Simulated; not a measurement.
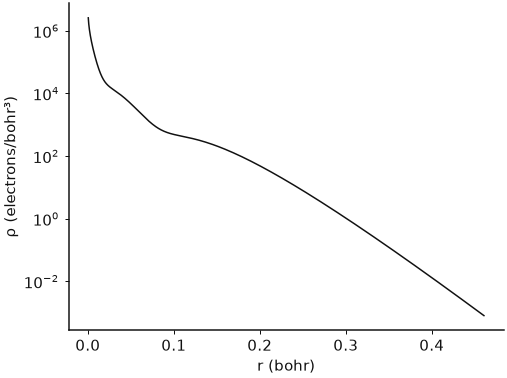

U⁷⁵⁺ (Z = 92, 17 electrons); electrons: [Ne] 3s2 3p5. Computed with the in-house radial solver: scalar-relativistic Kohn-Sham, SCAN, spin-unpolarised, spherical densities, finite nucleus.

```
Z 92
configuration [Ne] 3s2 3p5
relativity scalar-relativistic
functional scan,scan
spin unpolarised
nucleus finite rms 5.8571 fm
c 137.035999084
```

The plot shows the electron density ρ(r) on a logarithmic scale.

Describe it and give its main numbers.

Answer. The density falls from 2.6×10⁶ electrons/bohr³ at the inner end (r = 0.00055 bohr) to 0.001 at r = 0.456 bohr, a common measure of the size of an atom or ion. The steps in the slope mark the shells; the radial density has its minima at 0.018 and 0.093 bohr.

Time and hardware: the run behind this took 0.07 s of wall time on one thread (processor not recorded).
